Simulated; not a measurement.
ThSO

The calculation's input:

```
crystal:
  lattice:
    - [3.9214771127, 0.0, 0.0]
    - [0.0, 3.9214771127, 0.0]
    - [0.0, 0.0, 6.6921651366]
  atoms:
    - { symbol: Th, position: [0.5, 0.0, 0.1998318919] }
    - { symbol: Th, position: [0.0, 0.5, 0.8001681081] }
    - { symbol: O, position: [0.0, 0.0, 0.0] }
    - { symbol: O, position: [0.5, 0.5, 0.0] }
    - { symbol: S, position: [0.5, 0.0, 0.6159946566] }
    - { symbol: S, position: [0.0, 0.5, 0.3840053434] }
basis:
  ecutwfc: 420
kpoints:
  mp_grid: { grid: [8, 8, 4] }
hamiltonian:
  xc: pbe
scf:
  occupations: { method: gaussian, width: 0.05 }
output:
  forces: true
  stress: true
  eigenvalues: true
  write_density: true
  write_potential: true
  elf: true
  volumetric_format: npy
```

Command:

```sh
dft run input.yaml --threads 4 --pin off --max-ram 10240MiB --backend cpu --events-out ev --progress --plain --runs-dir out
```

Below, planes, directions and counts refer to the conventional cell (a = 3.92 Å, b = 3.92 Å, c = 6.69 Å, α = 90.00°, β = 90.00°, γ = 90.00°).

Space group P4/nmm; a generated structure, not necessarily the stable one; built by placing these elements on a known structure type; changed on purpose from its base cell (shift of S5 along [0 0 1], its symmetry partners moved alike: -0.150 A in the relaxed cell; volume per atom at fixed shape 17.1520); not relaxed (largest force 1.6 eV/Å); computed pressure about 7 GPa in this cell.

Theory: DFT PBE, scalar-relativistic, plane waves, PAW.

In a PAW calculation such maps are meaningful between the atoms, not at the nuclei.

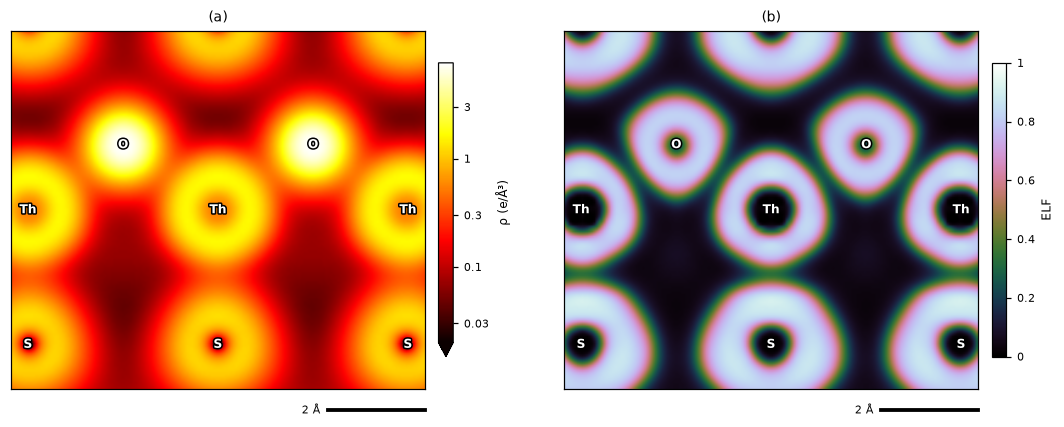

Figure 1. (a) valence electron density; (b) ELF on the (010) plane of the conventional cell.

Interpret the plot.

Answer. The plane passes through Th, O and S nuclei.
Th–O (2.37 Å): ρ is about 0.58 e/Å³ halfway, with its minimum of 0.51 e/Å³ about 1.3 Å from Th; the ELF is about 0.35 at the midpoint (no localised pair shows between them).
Th–S (2.79 Å): the density is about 0.4 e/Å³ at the midpoint; the ELF peaks at about 0.90 in the valence shell of S, 0.9 Å from its nucleus, and drops to about 0.35 between the two atoms.
Between the atoms the lowest density in this plane is 0.04 e/Å³.
The features right at Th lie inside the PAW spheres, where the map follows smoothed inner orbitals and isn't to be read closely.

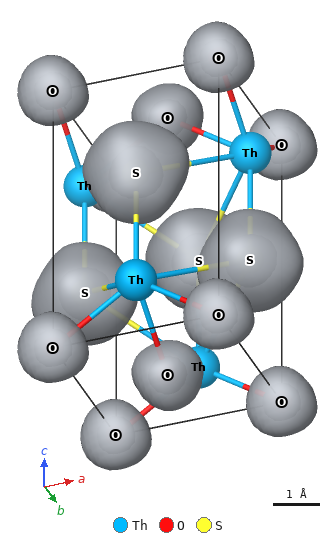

Figure 2. Isosurface of the electron localisation function at 0.75 (grey), seen at an oblique angle. Core shells and regions of very low density are left out. Sticks mark near contacts.

Describe the localisation domains.

Answer. The ELF exceeds this value in two regions wrapped around O (the valence shell of each) and two regions wrapped around S (the valence shell of each), counted in one cell of 6 atoms. Any copies at cell faces, edges or corners count once.

Does the calculation make it a metal, or give it a gap?

Answer. It is gapped, with a Kohn–Sham gap of 0.77 eV on the k-point mesh, an upper bound to the gap of this method.

The PBE single point behind this (6 atoms in its input) needed 3.4 s (wall time) on 4 threads of Arm Neoverse V1, with a peak memory of 0.48 GiB. The host was shared, and the program was a development build.
